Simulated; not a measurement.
C₇H₁₄O₃SiZr (SMILES C[O][Zr]1234([OH])([O]C)[CH]5[CH]1[CH]2[C]3([SiH3])[CH]54)

```yaml
atoms:
  - { symbol: C, position_ang: [-1.8866, 0.1393, -2.5735] }
  - { symbol: O, position_ang: [-1.6224, 0.0982, -1.2170] }
  - { symbol: Zr, position_ang: [-0.6979, -0.0478, 0.4716] }
  - { symbol: O, position_ang: [-1.2725, -1.7412, 1.2468] }
  - { symbol: O, position_ang: [-1.4128, 1.3440, 1.6066] }
  - { symbol: C, position_ang: [-1.4629, 2.4576, 2.4248] }
  - { symbol: C, position_ang: [1.4386, 1.3122, 0.1580] }
  - { symbol: C, position_ang: [1.6177, 0.5875, 1.3601] }
  - { symbol: C, position_ang: [1.6688, -0.7769, 1.0369] }
  - { symbol: C, position_ang: [1.5128, -0.9250, -0.3702] }
  - { symbol: Si, position_ang: [1.5241, -2.5180, -1.3188] }
  - { symbol: C, position_ang: [1.3854, 0.3888, -0.8987] }
  - { symbol: H, position_ang: [-0.9627, 0.2401, -3.1592] }
  - { symbol: H, position_ang: [-2.3913, -0.7781, -2.8988] }
  - { symbol: H, position_ang: [-2.5352, 0.9891, -2.8166] }
  - { symbol: H, position_ang: [-1.0730, -2.6427, 1.4814] }
  - { symbol: H, position_ang: [-1.8702, 2.1975, 3.4090] }
  - { symbol: H, position_ang: [-2.1036, 3.2326, 1.9876] }
  - { symbol: H, position_ang: [-0.4644, 2.8907, 2.5758] }
  - { symbol: H, position_ang: [1.3404, 2.3852, 0.0726] }
  - { symbol: H, position_ang: [1.6783, 1.0103, 2.3527] }
  - { symbol: H, position_ang: [1.7736, -1.5875, 1.7438] }
  - { symbol: H, position_ang: [1.1339, -3.6311, -0.4134] }
  - { symbol: H, position_ang: [2.8770, -2.8121, -1.8638] }
  - { symbol: H, position_ang: [0.5707, -2.4469, -2.4571] }
  - { symbol: H, position_ang: [1.2344, 0.6342, -1.9405] }
```

Geometry: PBE0-D4/def2-TZVP; core potentials replace the inner electrons of Zr.

Theory: RKS PBE0-D4/def2-TZVPP.

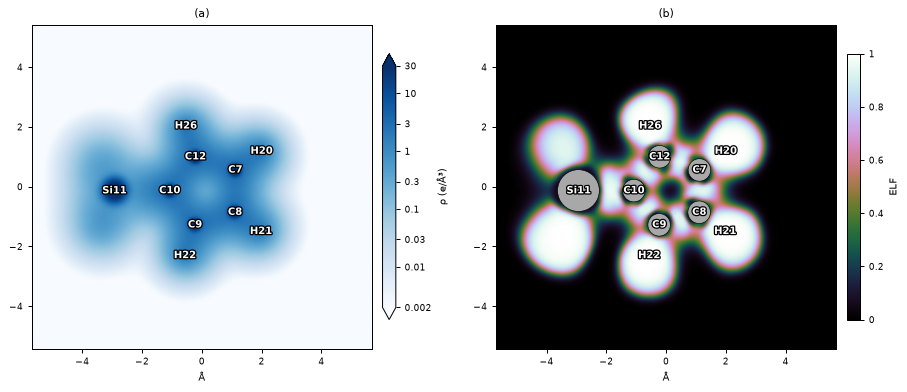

Figure 1. (a) electron density; (b) ELF on the plane of atoms C7, C8 and C9. Grey discs cover the atomic cores in the ELF map.

### What does the map show?

The section cuts through C, Si and H sites.
C–C (1.40 Å): ρ at the midpoint is about 2.1 e/Å³; the ELF peaks at about 0.95 between the atoms; a covalent bond.
C–Si (1.85 Å): ρ is about 0.98 e/Å³ halfway; the ELF peaks at about 0.95 between the atoms, as expected for a shared electron pair.
C–H (1.08 Å): ρ at the midpoint is about 2.1 e/Å³; the ELF climbs to about 1 towards the hydrogen, as it does in any bond to H (a covalent bond by its length).

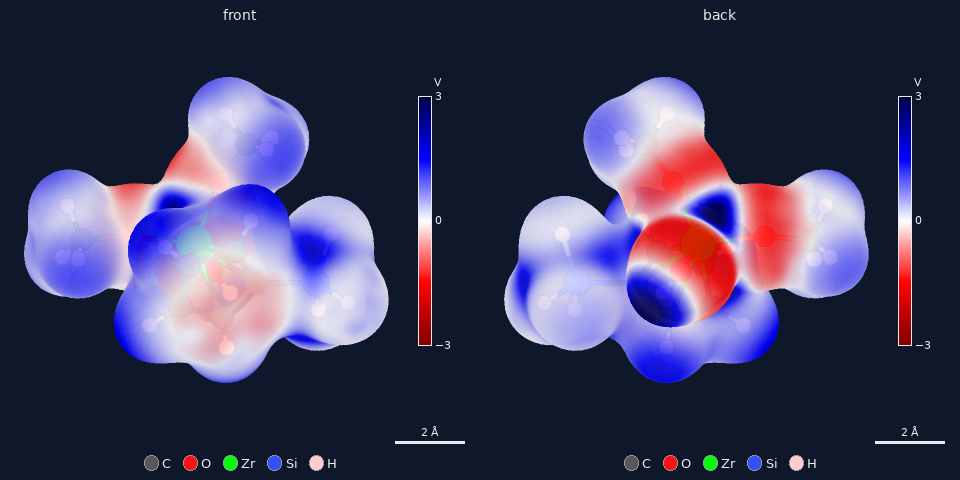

Figure 2. The electrostatic potential painted on the density surface at 0.004 e/bohr³, seen from the front and from behind; red is negative and blue positive.

### Which sites attract a positive test charge, and which a negative one?

A positive charge is drawn to the negative regions and a negative charge to the positive ones. The most negative region (about −1.7 V, or −39 kcal/mol for a unit charge) lies over O4, the most positive (about +2.9 V, or +67 kcal/mol for a unit charge) over Zr3 and H16. O4 is a likely acceptor of a hydrogen bond.

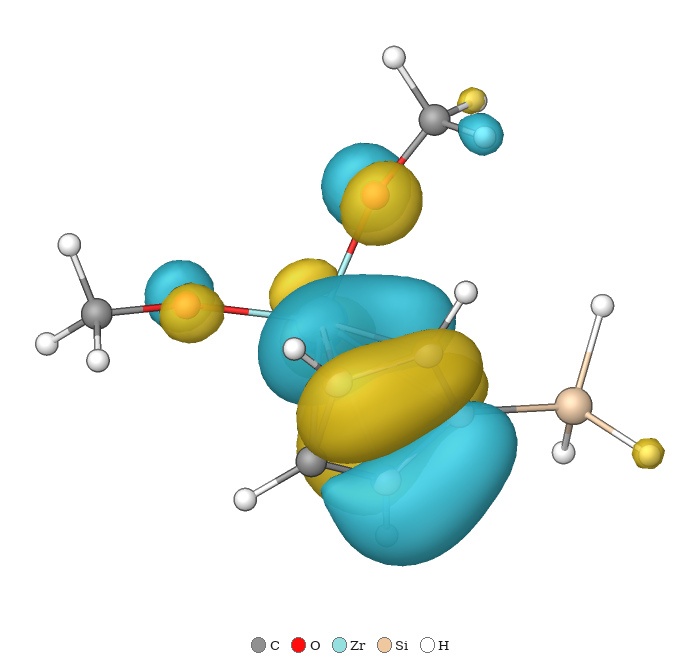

Figure 3. The HOMO−1 at ±0.1 Å⁻³ᐟ² (yellow and cyan are the two phases), seen at a tilt.

### What is the character of this orbital?

It lies mainly on C9 (about 20 %), C7 (about 20 %), C12 (about 10 %), Zr3 (about 10 %), C10 (about 10 %) and O4 (about 10 %). Its energy is −7.20 eV.

Time and hardware: the PBE0-D4/def2-TZVPP single point behind this (26 atoms in its input) took 2.4 s on one NVIDIA H100 GPU, with 11 threads (processor not recorded). Command: `dft run in.yaml --threads 11 --pin off --events-out ev --progress --plain --max-ram 110592MiB --backend cuda --devices 0, --max-vram 75GiB`. The program was a development build.
